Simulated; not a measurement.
Run report: Si4H12O4, geometry relaxation (part 3 of 3)

The same run, continued: Si4H12O4; RKS PBE0-D4/def2-TZVP. The geometry is a transition state displaced along its imaginary mode. The reaction was set up to form Si1–O10 and O2–H9 and to break Si1–O2 and H9–O10 (atoms counted from 1 in the order of the input); sticks are drawn by distance alone.

Trajectory as extended XYZ, continued:
```
20
Properties=species:S:1:pos:R:3:forces:R:3 step=41 energy=-39884.31798
Si   -1.5742    0.4547    0.8628    0.0114   0.0060  -0.0026
O     0.2046    0.5475   -2.0680    0.0026  -0.0064   0.0003
Si    1.0530   -0.8486   -2.2299    0.0048   0.0102  -0.0003
O    -0.4595    1.5869    1.1481   -0.0098   0.0004   0.0059
Si    0.9863    2.2607    0.7407    0.0034  -0.0074  -0.0030
O    -0.9322   -1.0243    0.8382    0.0104  -0.0257   0.0223
Si   -0.0054   -2.1613    1.5747   -0.0014   0.0237  -0.0158
H    -2.6214    0.5821    1.8917    0.0014  -0.0002  -0.0016
H    -0.7132    0.4945   -1.7632   -0.0014  -0.0005   0.0008
O    -2.2213    0.6226   -0.6449   -0.0029   0.0071   0.0001
H     0.2143   -1.9418   -2.7937   -0.0001  -0.0002   0.0024
H     2.1884   -0.5613   -3.1401   -0.0033  -0.0004  -0.0016
H     1.6064   -1.3186   -0.9283   -0.0044  -0.0040  -0.0002
H     1.9833    1.2058    0.4373   -0.0008   0.0016  -0.0001
H     0.8139    3.1670   -0.4187    0.0004  -0.0003   0.0043
H     1.4417    3.0426    1.9177   -0.0026   0.0003  -0.0030
H     0.1518   -3.3043    0.6454   -0.0007   0.0086   0.0076
H    -0.6825   -2.6139    2.8180    0.0022   0.0032  -0.0088
H     1.3220   -1.5922    1.9203   -0.0135  -0.0078  -0.0044
H    -2.7563    1.4019   -0.8082    0.0044  -0.0084  -0.0022
20
Properties=species:S:1:pos:R:3:forces:R:3 step=44 energy=-39884.31821
Si   -1.5818    0.4561    0.8606   -0.0043  -0.0118  -0.0063
O     0.2100    0.5460   -2.0628    0.0013   0.0006   0.0002
Si    1.0489   -0.8538   -2.2382    0.0032  -0.0052  -0.0041
O    -0.4651    1.5840    1.1528   -0.0042   0.0049   0.0049
Si    0.9855    2.2514    0.7522    0.0078  -0.0035  -0.0048
O    -0.9461   -1.0260    0.8457    0.0096  -0.0074   0.0107
Si    0.0033   -2.1470    1.5772   -0.0023   0.0156  -0.0041
H    -2.6374    0.5898    1.8799    0.0003   0.0013   0.0001
H    -0.7088    0.4958   -1.7601   -0.0008  -0.0005  -0.0004
O    -2.2172    0.6223   -0.6526    0.0066  -0.0035   0.0054
H     0.2027   -1.9358   -2.8129    0.0018   0.0035   0.0038
H     2.1863   -0.5666   -3.1457   -0.0013   0.0013   0.0010
H     1.5975   -1.3415   -0.9408   -0.0039   0.0014  -0.0019
H     1.9782    1.1930    0.4475    0.0000  -0.0014   0.0001
H     0.8208    3.1627   -0.4042    0.0004   0.0019   0.0028
H     1.4413    3.0261    1.9336   -0.0018   0.0025  -0.0014
H     0.1657   -3.2924    0.6531   -0.0011  -0.0012  -0.0017
H    -0.6561   -2.6015    2.8287   -0.0001  -0.0003  -0.0002
H     1.3268   -1.5610    1.9070   -0.0082  -0.0016  -0.0032
H    -2.7546    1.3984   -0.8211   -0.0031   0.0031  -0.0007
20
Properties=species:S:1:pos:R:3:forces:R:3 step=47 energy=-39884.31827
Si   -1.5857    0.4574    0.8624   -0.0023  -0.0013  -0.0018
O     0.2107    0.5476   -2.0638   -0.0022   0.0017  -0.0003
Si    1.0495   -0.8517   -2.2430    0.0008  -0.0020   0.0010
O    -0.4687    1.5854    1.1544    0.0029   0.0003  -0.0016
Si    0.9861    2.2452    0.7542   -0.0021  -0.0013   0.0001
O    -0.9524   -1.0255    0.8558   -0.0004   0.0067   0.0013
Si    0.0050   -2.1428    1.5806    0.0005  -0.0055  -0.0006
H    -2.6448    0.5972    1.8772    0.0002  -0.0004  -0.0005
H    -0.7078    0.4962   -1.7601    0.0011   0.0002   0.0001
O    -2.2153    0.6187   -0.6535   -0.0013   0.0016  -0.0017
H     0.2043   -1.9310   -2.8232   -0.0003  -0.0004  -0.0017
H     2.1893   -0.5611   -3.1463   -0.0001   0.0002   0.0007
H     1.5930   -1.3447   -0.9457    0.0005   0.0002   0.0001
H     1.9741    1.1813    0.4537    0.0002  -0.0002   0.0004
H     0.8277    3.1551   -0.4041   -0.0005   0.0005   0.0003
H     1.4428    3.0213    1.9343    0.0004  -0.0002   0.0002
H     0.1642   -3.2881    0.6557   -0.0003  -0.0010  -0.0003
H    -0.6443   -2.5994    2.8367    0.0008   0.0009   0.0007
H     1.3287   -1.5527    1.9001    0.0013   0.0011   0.0017
H    -2.7565    1.3916   -0.8255    0.0008  -0.0012   0.0019
20
Properties=species:S:1:pos:R:3:forces:R:3 step=50 energy=-39884.31830
Si   -1.5878    0.4581    0.8632    0.0035   0.0049   0.0066
O     0.2091    0.5498   -2.0664    0.0035  -0.0058  -0.0003
Si    1.0496   -0.8485   -2.2472   -0.0005   0.0057  -0.0021
O    -0.4704    1.5866    1.1522   -0.0025  -0.0024  -0.0024
Si    0.9871    2.2406    0.7528    0.0010  -0.0009   0.0010
O    -0.9547   -1.0245    0.8652    0.0017  -0.0042  -0.0017
Si    0.0065   -2.1407    1.5868   -0.0009   0.0015  -0.0008
H    -2.6489    0.6028    1.8752   -0.0001   0.0003   0.0004
H    -0.7091    0.4969   -1.7620   -0.0022   0.0006   0.0009
O    -2.2156    0.6144   -0.6540   -0.0014  -0.0010  -0.0018
H     0.2116   -1.9226   -2.8478    0.0008   0.0005   0.0016
H     2.2000   -0.5496   -3.1342   -0.0006  -0.0001   0.0012
H     1.5776   -1.3528   -0.9478   -0.0011  -0.0011  -0.0014
H     1.9704    1.1729    0.4499    0.0000   0.0008   0.0002
H     0.8322    3.1536   -0.4036    0.0002   0.0008   0.0005
H     1.4481    3.0121    1.9344   -0.0004   0.0002  -0.0009
H     0.1593   -3.2888    0.6639   -0.0008   0.0012   0.0018
H    -0.6351   -2.5930    2.8483    0.0003  -0.0001  -0.0014
H     1.3325   -1.5504    1.8968   -0.0006  -0.0006  -0.0002
H    -2.7625    1.3832   -0.8258    0.0001  -0.0003  -0.0015
20
Properties=species:S:1:pos:R:3:forces:R:3 step=53 energy=-39884.31835
Si   -1.5906    0.4596    0.8663   -0.0003  -0.0022  -0.0008
O     0.2065    0.5499   -2.0595   -0.0035  -0.0003   0.0000
Si    1.0524   -0.8424   -2.2584    0.0068  -0.0095  -0.0021
O    -0.4721    1.5890    1.1468    0.0001  -0.0011  -0.0033
Si    0.9891    2.2351    0.7485    0.0004   0.0014  -0.0004
O    -0.9592   -1.0236    0.8805   -0.0014  -0.0008  -0.0013
Si    0.0055   -2.1377    1.6001    0.0022   0.0051   0.0011
H    -2.6524    0.6138    1.8763    0.0007  -0.0002  -0.0001
H    -0.7123    0.4907   -1.7578    0.0021   0.0008  -0.0005
O    -2.2184    0.6039   -0.6525   -0.0004   0.0016   0.0057
H     0.2282   -1.9026   -2.9030    0.0071   0.0093   0.0055
H     2.2198   -0.5189   -3.1146   -0.0075  -0.0020   0.0044
H     1.5553   -1.3797   -0.9618   -0.0046   0.0022  -0.0076
H     1.9667    1.1629    0.4429    0.0000  -0.0004   0.0007
H     0.8393    3.1521   -0.4053    0.0002  -0.0004   0.0010
H     1.4551    3.0008    1.9319   -0.0006   0.0005  -0.0005
H     0.1466   -3.2922    0.6836   -0.0010  -0.0009   0.0005
H    -0.6251   -2.5797    2.8708   -0.0001  -0.0008  -0.0012
H     1.3361   -1.5492    1.8935   -0.0019  -0.0009  -0.0005
H    -2.7704    1.3682   -0.8285    0.0016  -0.0011  -0.0007
20
Properties=species:S:1:pos:R:3:forces:R:3 step=56 energy=-39884.31842
Si   -1.5931    0.4597    0.8705   -0.0005   0.0009  -0.0006
O     0.2015    0.5508   -2.0505    0.0009  -0.0062  -0.0016
Si    1.0561   -0.8337   -2.2668    0.0030  -0.0043  -0.0009
O    -0.4718    1.5893    1.1382    0.0033  -0.0009  -0.0015
Si    0.9923    2.2287    0.7395   -0.0030  -0.0015   0.0013
O    -0.9655   -1.0249    0.8944   -0.0021   0.0019  -0.0015
Si    0.0031   -2.1364    1.6120    0.0036  -0.0013   0.0028
H    -2.6513    0.6238    1.8827    0.0002  -0.0001  -0.0003
H    -0.7181    0.4835   -1.7527    0.0021   0.0001  -0.0006
O    -2.2257    0.5935   -0.6473   -0.0002  -0.0009   0.0008
H     0.2523   -1.8769   -2.9630    0.0077   0.0104   0.0052
H     2.2438   -0.4818   -3.0830   -0.0102  -0.0033   0.0061
H     1.5260   -1.4078   -0.9736   -0.0032   0.0030  -0.0085
H     1.9670    1.1519    0.4409   -0.0001   0.0002   0.0000
H     0.8484    3.1420   -0.4177   -0.0003   0.0004  -0.0001
H     1.4585    2.9975    1.9210    0.0001  -0.0001   0.0000
H     0.1311   -3.2984    0.7027   -0.0011   0.0016   0.0024
H    -0.6154   -2.5672    2.8926    0.0003  -0.0004  -0.0028
H     1.3386   -1.5503    1.8872   -0.0008  -0.0003  -0.0007
H    -2.7778    1.3567   -0.8272    0.0004   0.0007   0.0007
20
Properties=species:S:1:pos:R:3:forces:R:3 step=59 energy=-39884.31848
Si   -1.5958    0.4596    0.8746    0.0022   0.0029   0.0005
O     0.1966    0.5500   -2.0429    0.0019  -0.0072  -0.0017
Si    1.0595   -0.8268   -2.2759    0.0022  -0.0053  -0.0036
O    -0.4714    1.5887    1.1310   -0.0015  -0.0028   0.0018
Si    0.9945    2.2226    0.7313   -0.0001   0.0000  -0.0003
O    -0.9715   -1.0261    0.9078   -0.0010  -0.0005   0.0000
Si    0.0016   -2.1341    1.6246    0.0009   0.0017   0.0016
H    -2.6508    0.6332    1.8886    0.0001   0.0002  -0.0008
H    -0.7236    0.4746   -1.7493    0.0006   0.0013   0.0006
O    -2.2325    0.5843   -0.6422   -0.0002  -0.0015  -0.0022
H     0.2783   -1.8492   -3.0266    0.0080   0.0109   0.0072
H     2.2683   -0.4478   -3.0478   -0.0106  -0.0039   0.0080
H     1.4928   -1.4399   -0.9878   -0.0024   0.0044  -0.0104
H     1.9661    1.1425    0.4338   -0.0002   0.0006  -0.0003
H     0.8538    3.1360   -0.4262    0.0000  -0.0002  -0.0002
H     1.4637    2.9906    1.9121    0.0004  -0.0004   0.0002
H     0.1179   -3.3037    0.7236   -0.0001   0.0006   0.0011
H    -0.6051   -2.5535    2.9145    0.0002  -0.0003  -0.0015
H     1.3410   -1.5488    1.8819   -0.0006  -0.0006  -0.0009
H    -2.7833    1.3477   -0.8254    0.0000   0.0002   0.0009
20
Properties=species:S:1:pos:R:3:forces:R:3 step=62 energy=-39884.31856
Si   -1.5992    0.4588    0.8787    0.0004  -0.0036  -0.0044
O     0.1906    0.5493   -2.0360   -0.0020   0.0001   0.0000
Si    1.0622   -0.8179   -2.2895    0.0055  -0.0100  -0.0044
O    -0.4712    1.5862    1.1246   -0.0009   0.0006   0.0010
Si    0.9970    2.2135    0.7231    0.0004   0.0012  -0.0008
O    -0.9793   -1.0283    0.9248   -0.0040   0.0003   0.0021
Si    0.0007   -2.1290    1.6430    0.0019  -0.0009  -0.0001
H    -2.6534    0.6447    1.8913    0.0001  -0.0003  -0.0001
H    -0.7300    0.4656   -1.7455    0.0017  -0.0001  -0.0002
O    -2.2377    0.5715   -0.6387    0.0022   0.0036   0.0032
H     0.3109   -1.8105   -3.1077    0.0069   0.0091   0.0083
H     2.2968   -0.4086   -3.0023   -0.0082  -0.0031   0.0054
H     1.4492   -1.4808   -1.0114   -0.0033   0.0040  -0.0092
H     1.9628    1.1301    0.4193    0.0000  -0.0004   0.0001
H     0.8577    3.1323   -0.4302    0.0007  -0.0007   0.0001
H     1.4736    2.9743    1.9058   -0.0002   0.0001  -0.0005
H     0.1024   -3.3108    0.7562    0.0004   0.0012   0.0004
H    -0.5897   -2.5306    2.9462    0.0012   0.0011  -0.0011
H     1.3449   -1.5438    1.8743   -0.0017  -0.0009  -0.0001
H    -2.7884    1.3341   -0.8261   -0.0010  -0.0013   0.0001
20
Properties=species:S:1:pos:R:3:forces:R:3 step=65 energy=-39884.31861
Si   -1.6032    0.4584    0.8824    0.0026   0.0010  -0.0012
O     0.1870    0.5496   -2.0286    0.0021  -0.0047  -0.0015
Si    1.0647   -0.8109   -2.2982    0.0017  -0.0082   0.0004
O    -0.4716    1.5842    1.1197    0.0000  -0.0013   0.0019
Si    0.9990    2.2044    0.7158   -0.0004  -0.0012  -0.0019
O    -0.9880   -1.0303    0.9387   -0.0014  -0.0005   0.0033
Si    0.0015   -2.1239    1.6546    0.0020   0.0020  -0.0006
H    -2.6559    0.6541    1.8947    0.0001   0.0001  -0.0007
H    -0.7346    0.4598   -1.7432   -0.0002   0.0007  -0.0001
O    -2.2431    0.5638   -0.6348   -0.0003   0.0006  -0.0005
H     0.3407   -1.7740   -3.1743    0.0083   0.0113   0.0066
H     2.3230   -0.3792   -2.9544   -0.0120  -0.0057   0.0061
H     1.4052   -1.5184   -1.0308   -0.0005   0.0068  -0.0114
H     1.9607    1.1161    0.4155    0.0002   0.0003   0.0008
H     0.8643    3.1204   -0.4401   -0.0003   0.0007   0.0007
H     1.4788    2.9665    1.8964   -0.0001  -0.0001  -0.0001
H     0.0901   -3.3152    0.7791   -0.0007   0.0004   0.0014
H    -0.5699   -2.5106    2.9707    0.0004  -0.0002  -0.0026
H     1.3495   -1.5377    1.8602   -0.0016  -0.0006  -0.0003
H    -2.7983    1.3229   -0.8233    0.0001  -0.0013  -0.0004
20
Properties=species:S:1:pos:R:3:forces:R:3 step=68 energy=-39884.31866
Si   -1.6047    0.4582    0.8833   -0.0011  -0.0004  -0.0018
O     0.1872    0.5495   -2.0238   -0.0015   0.0016   0.0008
Si    1.0645   -0.8090   -2.3031    0.0013  -0.0009  -0.0028
O    -0.4717    1.5830    1.1186    0.0009  -0.0015  -0.0007
Si    0.9997    2.2007    0.7142   -0.0004   0.0012   0.0006
O    -0.9919   -1.0312    0.9459   -0.0012   0.0003   0.0026
Si    0.0026   -2.1206    1.6610    0.0007  -0.0002  -0.0006
H    -2.6587    0.6592    1.8932   -0.0002  -0.0001   0.0001
H    -0.7352    0.4586   -1.7416    0.0010  -0.0001  -0.0001
O    -2.2433    0.5591   -0.6349    0.0011   0.0010   0.0003
H     0.3504   -1.7545   -3.2049   -0.0003  -0.0007   0.0015
H     2.3316   -0.3712   -2.9360    0.0007   0.0005   0.0006
H     1.3867   -1.5373   -1.0436   -0.0008  -0.0003  -0.0002
H     1.9599    1.1114    0.4131   -0.0001  -0.0001   0.0000
H     0.8659    3.1184   -0.4405    0.0002  -0.0002  -0.0003
H     1.4813    2.9610    1.8953    0.0001   0.0000   0.0000
H     0.0865   -3.3163    0.7912    0.0002   0.0003   0.0000
H    -0.5605   -2.5014    2.9821    0.0001  -0.0001  -0.0001
H     1.3514   -1.5326    1.8555    0.0000  -0.0001  -0.0003
H    -2.8017    1.3152   -0.8251   -0.0006  -0.0001   0.0004
20
Properties=species:S:1:pos:R:3:forces:R:3 step=71 energy=-39884.31868
Si   -1.6082    0.4581    0.8855   -0.0020  -0.0010  -0.0011
O     0.1869    0.5498   -2.0177   -0.0004   0.0005   0.0001
Si    1.0649   -0.8054   -2.3113    0.0002  -0.0008   0.0001
O    -0.4721    1.5805    1.1165    0.0024  -0.0007  -0.0024
Si    1.0011    2.1938    0.7113   -0.0014   0.0007   0.0010
O    -1.0002   -1.0327    0.9589   -0.0006   0.0008   0.0026
Si    0.0047   -2.1149    1.6704    0.0006   0.0000  -0.0009
H    -2.6638    0.6684    1.8919    0.0000  -0.0001   0.0000
H    -0.7366    0.4563   -1.7397    0.0007  -0.0003  -0.0003
O    -2.2446    0.5523   -0.6342    0.0007   0.0004   0.0002
H     0.3699   -1.7236   -3.2551   -0.0002   0.0000   0.0002
H     2.3489   -0.3565   -2.9008    0.0002   0.0004  -0.0002
H     1.3519   -1.5686   -1.0639   -0.0003   0.0002   0.0001
H     1.9585    1.1019    0.4111    0.0001  -0.0001   0.0000
H     0.8700    3.1116   -0.4435    0.0000   0.0001   0.0000
H     1.4848    2.9531    1.8923    0.0000   0.0001  -0.0001
H     0.0795   -3.3176    0.8094   -0.0001  -0.0001   0.0000
H    -0.5415   -2.4857    3.0015   -0.0002  -0.0002  -0.0002
H     1.3550   -1.5239    1.8434    0.0000   0.0000   0.0000
H    -2.8093    1.3034   -0.8260    0.0003   0.0002   0.0008
```

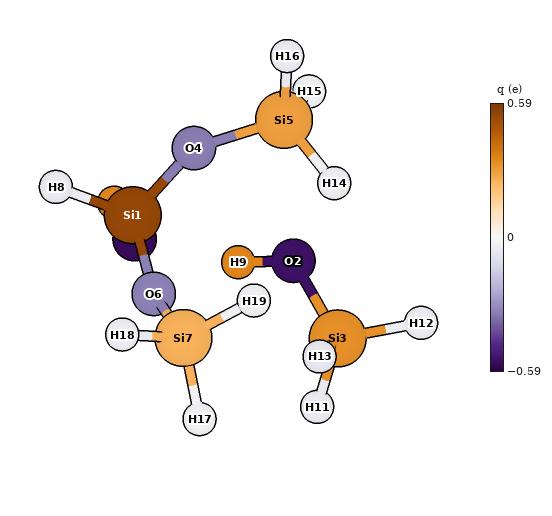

Mulliken charges, as the colour of each atom (ball-and-stick view, seen at an oblique angle; atoms are numbered from 1 in the order of the input). By element: Si +0.25 to +0.54, O −0.56 to −0.32 and H −0.05 to +0.34 e.

This output came from the following input.

Input:
```yaml
crystal:
  periodic: [false, false, false]
  atoms:
    - {symbol: Si, position_ang: [-1.009446, 0.252210, 0.452886]}
    - {symbol: O, position_ang: [-0.024608, 0.416644, -1.304634]}
    - {symbol: Si, position_ang: [1.080570, -0.661772, -1.949524]}
    - {symbol: O, position_ang: [-0.150464, 1.543203, 1.008410]}
    - {symbol: Si, position_ang: [1.049129, 2.552416, 0.526172]}
    - {symbol: O, position_ang: [-0.235568, -1.211402, 0.603552]}
    - {symbol: Si, position_ang: [-0.308388, -2.493265, 1.643681]}
    - {symbol: H, position_ang: [-2.025334, 0.121505, 1.509263]}
    - {symbol: H, position_ang: [-0.910995, 0.597612, -1.554042]}
    - {symbol: O, position_ang: [-2.145817, 0.553342, -0.818665]}
    - {symbol: H, position_ang: [0.446225, -1.970341, -2.217223]}
    - {symbol: H, position_ang: [1.525952, -0.041634, -3.217159]}
    - {symbol: H, position_ang: [2.233710, -0.815807, -1.033976]}
    - {symbol: H, position_ang: [2.275009, 1.798427, 0.146622]}
    - {symbol: H, position_ang: [0.615150, 3.375433, -0.633769]}
    - {symbol: H, position_ang: [1.374127, 3.453478, 1.659921]}
    - {symbol: H, position_ang: [-0.523063, -3.742666, 0.863686]}
    - {symbol: H, position_ang: [-1.418649, -2.331226, 2.615020]}
    - {symbol: H, position_ang: [0.972687, -2.615009, 2.388786]}
    - {symbol: H, position_ang: [-2.820326, 1.218951, -0.689105]}
basis:
  gaussian: {orbitals: def2-TZVP}
hamiltonian: {xc: pbe0, dispersion: d4}
relax: {f_tol: 0.005, max_steps: 200}
```

Launch command:
```bash
dft run in.yaml --threads 4 --pin off --events-out ev --progress --plain --max-ram 63488MiB --backend cuda --devices 0, --max-vram 37GiB
```

Summary:

| quantity | value |
| --- | --- |
| outcome | converged |
| total energy | −39884.3187 eV |
| mean-field energy | −39883.7933 eV |
| dispersion energy | −0.5254 eV |
| SCF solution under orbital rotations | stable |
| largest force (length of the vector) at the end | 0.003 eV/Å |
| dipole moment | 1.83 D |
| hardware | 4 CPU threads and a GPU, shared host |
| wall time | 2 min (CPU time 3.5 min) |
| peak memory | 1.1 GiB |

Hardware used: one NVIDIA H100 GPU, with 4 threads of AMD EPYC 7R13. The machine and GPU were shared with other jobs. The program was a development build.
